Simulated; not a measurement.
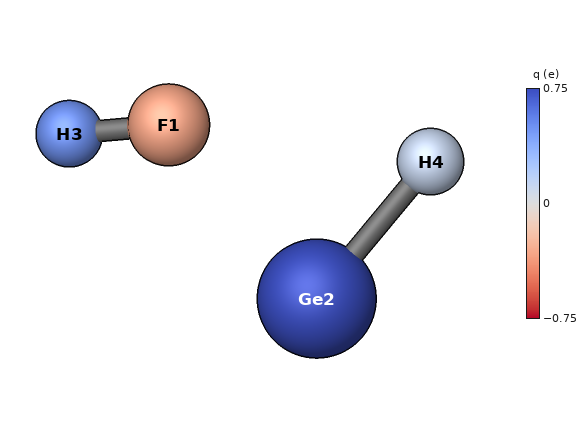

Atoms are coloured by their Mulliken charges. Charge +1, singlet. The computed structure is the end point of a PBE0-D4/def2-TZVP optimisation. No frequency run is at hand to confirm it as a minimum. Properties computed with RKS PBE0-D4/def2-TZVP.

Which atom carries the highest charge (most positive or least negative)?

Ge2 (0.73 e).

And the lowest?

F1 (−0.32 e).

Give the Mulliken charges atom by atom.

```tsv
atom	value (e)
F1	−0.32
Ge2	0.73
H3	0.48
H4	0.11
```

Mulliken values depend strongly on the basis set and can even reverse the polarity of a bond.

Cost: the PBE0-D4/def2-TZVP run behind this (4 atoms in its input) took 7 s on 2 threads of Arm Neoverse V1. The host was shared, and the program was a development build.
